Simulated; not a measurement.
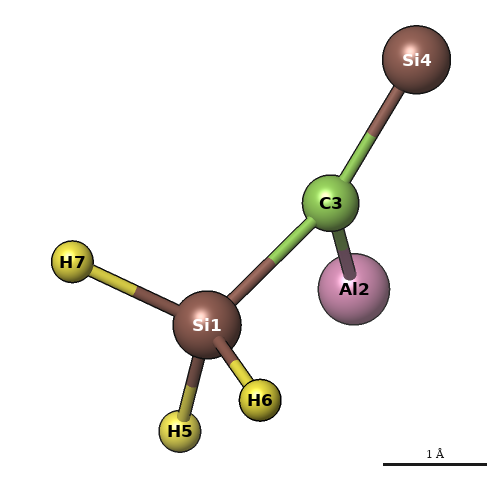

The view is orthographic, and the bar gives the scale. The computed structure is the end point of a PBE0-D4/def2-TZVP optimisation. No frequency run is at hand to confirm it as a minimum.

Reconstruct the coordinates (Å) as seen: x to the right, y up, z towards the viewer, origin at the mean of the atomic positions.

```xyz
7
CH3AlSi2
Si  -0.52  -0.42   0.44
Al   0.91  -0.08  -2.08
C    0.69   0.76  -0.27
Si   1.52   2.16   0.15
H   -0.78  -1.46  -0.63
H    0.00  -1.16   1.62
H   -1.83   0.19   0.77
```

Timing: the PBE0-D4/def2-TZVP run behind this (7 atoms in its input) needed 33 s of wall time on 2 threads of Arm Neoverse V1. The host was shared, so the time is rough. The program was a development build.
